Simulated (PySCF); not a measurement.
```xyz
18
charge 1, multiplicity 2
Si   -2.7645   -0.0719    0.7767
C    -1.3555   -1.1740   -0.0267
B     0.0073   -0.4279   -0.0555
N     0.5125    0.4096   -1.0816
C     1.8011    0.9475   -0.7835
C     2.1399    0.3855    0.6004
N     1.0076   -0.4118    0.9488
H    -2.3204    0.2325    2.1374
H    -3.9531   -0.9161    0.7135
H    -2.8509    1.1394   -0.0399
H    -1.3241   -2.0872    0.5613
H    -1.7134   -1.4343   -1.0191
H     0.0972    0.6451   -1.9688
H     2.5400    0.6499   -1.5401
H     1.7807    2.0459   -0.7894
H     3.0595   -0.2156    0.5853
H     2.3054    1.1803    1.3403
H     1.0220   -0.8906    1.8350
```

Describe the molecule in this file.

It has 18 atoms: 3 carbon, 11 hydrogen, 1 boron, 2 nitrogen and 1 silicon (C₃H₁₁BN₂Si⁺). Its SMILES string is `[SiH3]CB1NCC[NH+]1`. Independent rings (smallest set): 1 of 5 members. Among its groups: Si–H bond. The point group is Cs. It is an open-shell species. Coordination: 1 Si tetrahedral; 3 C tetrahedral; 1 B trigonal planar; 2 N trigonal planar.

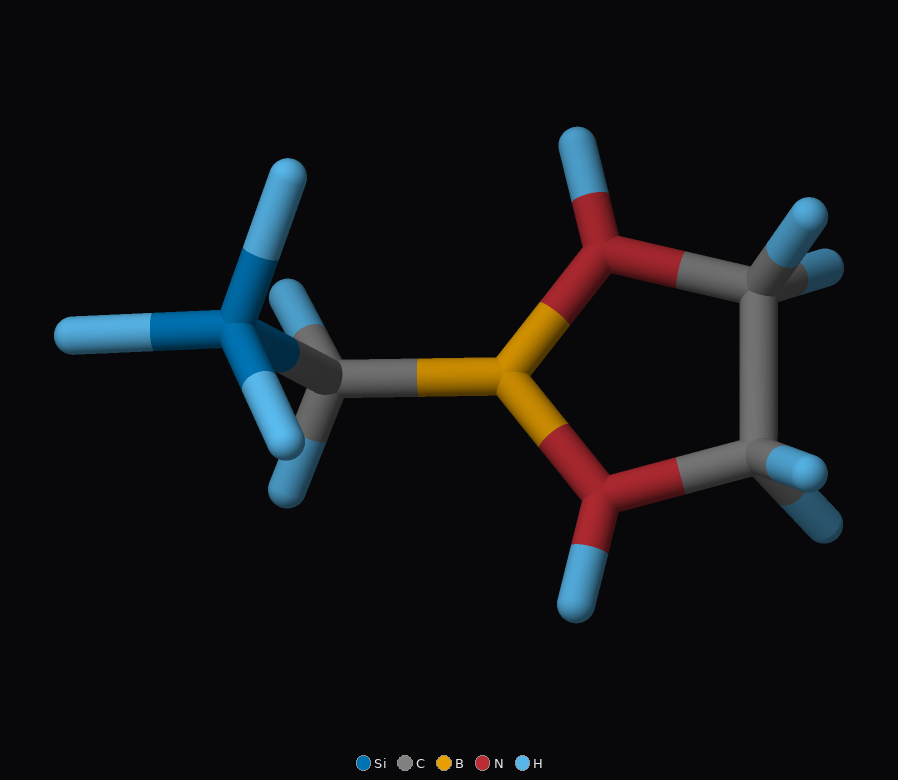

Simulated data, not a measurement (program: PySCF).

Time and hardware: the PySCF run behind this (18 atoms in its input) took 3.2 min on one thread of AMD EPYC, with a peak memory of 0.97 GiB. The host was shared, so the time is rough.
